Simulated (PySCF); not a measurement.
NMR shielding calculation of C$_{6}$H$_{6}$

- system: C$_{6}$H$_{6}$ (2,4-hexadiyne)
- method: common gauge origin PW91/6-31G-J NMR shielding, non-relativistic, gas phase (PySCF 2.14.0)

Some settings of this run were made unusual or wrong on purpose. The geometry comes from this level: GFN2-xTB. Figures and captions count atoms from 1; the log counts them from 0 in places.

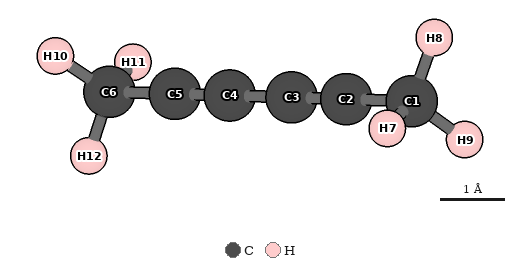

*The input geometry (ball-and-stick view, seen at a tilt; atoms are numbered from 1 in the order of the input).*

Bond lengths as drawn: C–C 1.21 to 1.44 Å and C–H 1.09 Å.

### Input
```
{"job": {"kind": "nmr", "xc": "PW91", "basis": "6-31G-J", "pop": true, "gauge": [2, 0, 0], "scf": {"max_cycle": 82}}, "charge": 0, "multiplicity": 1}
C      2.736317    -1.877064     0.310532
C      1.550782    -1.063266     0.192437
C      0.559652    -0.382390     0.095194
C     -0.557982     0.383892    -0.012552
C     -1.549915     1.063963    -0.108080
C     -2.736452     1.876645    -0.223574
H      2.921323    -2.119505     1.357860
H      3.600593    -1.341318    -0.084355
H      2.612016    -2.805422    -0.248605
H     -2.629088     2.784400     0.371720
H     -2.899744     2.156139    -1.265322
H     -3.606302     1.323241     0.132847
```

The first line tells a small driver script what to run in PySCF; the rest is the geometry in Å.

Run on 1 CPU thread, shared host.

Command:
```bash
OMP_NUM_THREADS=1 python <driver script> task.json out
```

### The program's output
```
final grid: 99480 points
cycle   1  E = -231.9615039939  dE =  6.859e-01  |g| = 4.790e-01  |ddm| = 6.027e+00
cycle   2  E = -231.9272680491  dE =  3.424e-02  |g| = 5.936e-01  |ddm| = 2.403e+00
cycle   3  E = -232.0141819795  dE = -8.691e-02  |g| = 2.470e-01  |ddm| = 1.199e+00
cycle   4  E = -232.0284914014  dE = -1.431e-02  |g| = 6.142e-02  |ddm| = 5.088e-01
cycle   5  E = -232.0293301093  dE = -8.387e-04  |g| = 1.673e-02  |ddm| = 2.830e-01
cycle   6  E = -232.0294036629  dE = -7.355e-05  |g| = 1.735e-03  |ddm| = 2.747e-02
cycle   7  E = -232.0294047167  dE = -1.054e-06  |g| = 4.897e-04  |ddm| = 7.691e-03
cycle   8  E = -232.0294046594  dE =  5.732e-08  |g| = 6.611e-04  |ddm| = 1.630e-03
cycle   9  E = -232.0294047885  dE = -1.291e-07  |g| = 6.049e-06  |ddm| = 9.701e-04
cycle  10  E = -232.0294047885  dE = -1.404e-11  |g| = 6.791e-07  |ddm| = 6.960e-05
converged SCF energy = -232.0294047885

GIAO shielding tensors (ppm)
atom      isotropic    diamagn.    paramagn.     s11        s22        s33       span
  0 C      214.170     327.817    -113.647    194.466    213.808    234.235     39.769
  1 C      193.477     409.084    -215.607    142.528    144.939    292.965    150.437
  2 C      203.253     417.896    -214.643    171.202    171.348    267.207     96.005
  3 C      217.545     435.075    -217.529    192.618    192.839    267.179     74.560
  4 C      121.089     340.142    -219.053     34.926     36.313    292.027    257.101
  5 C      138.037     216.144     -78.107     96.250     99.634    218.227    121.977
  6 H       14.452       7.206       7.246    -24.975    -11.605     79.935    104.910
  7 H       59.738      85.995     -26.258     21.059     66.896     91.258     70.200
  8 H       -3.578     -24.172      20.594    -52.767    -29.093     71.126    123.894
  9 H      -35.201     -57.122      21.921   -155.505    -72.204    122.105    277.610
 10 H      -50.300     -83.381      33.081   -168.622    -95.238    112.959    281.581
 11 H      -97.596    -165.677      68.082   -214.663   -161.708     83.583    298.246
```

### Outcome

```json
{"quantity": "outcome", "value": "converged"}
{"quantity": "total energy", "value": "−232.029405 hartree"}
{"quantity": "HOMO", "value": "−5.40 eV"}
{"quantity": "LUMO", "value": "−0.54 eV"}
{"quantity": "dipole moment", "value": "0.00 D"}
{"quantity": "isotropic shielding, C", "value": "121.1 to 217.5 ppm"}
{"quantity": "isotropic shielding, H", "value": "−97.6 to 59.7 ppm"}
{"quantity": "wall time", "value": "21 s"}
{"quantity": "peak memory", "value": "0.76 GiB"}
```

Some settings of this run were drawn to be unusual or wrong; see gauge = [2, 0, 0]. It converged; results that depend on the unusual settings are not reference values.
